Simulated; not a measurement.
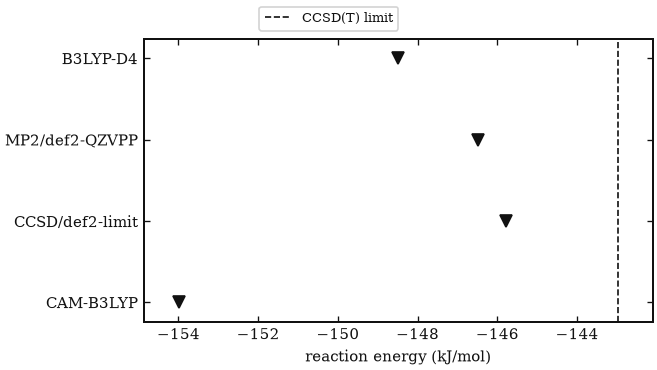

Electronic reaction energy of CH₇AlSi ([AlH2][CH2][SiH3]) + GaH₃O ([OH][GaH2]) → GaAlH₄O ([AlH2][O][GaH2]) + CH₆Si (C[SiH3]) (SMILES in brackets) at several levels (functionals in def2-TZVPP unless a basis is named), isolated molecules at PBE0-D4 triple-zeta geometries, minima by their frequencies, no zero-point or thermal terms. The line is frozen-core CCSD(T) at the basis limit (MP2 extrapolated from triple and quadruple zeta, plus CCSD(T) less MP2 in a smaller set). No dispersion term is added to CAM-B3LYP. The distance of MP2/def2-QZVPP to the limit includes basis error.

**What range do the values span, the line included?**

From −154.0 kJ/mol (CAM-B3LYP) to −143.0 kJ/mol (CCSD(T) limit).

**Give the values.**

```tsv
level	kJ/mol	less CCSD(T) limit
B3LYP-D4	−148.5	−5.5
MP2/def2-QZVPP	−146.5	−3.5
CCSD/def2-limit	−145.8	−2.8
CAM-B3LYP	−154.0	−11.0
CCSD(T) limit	−143.0	0.0
```

Caveats: no scalar relativity up to krypton; outer-core shells are correlated without core-valence functions, which makes the correlated values less sure.
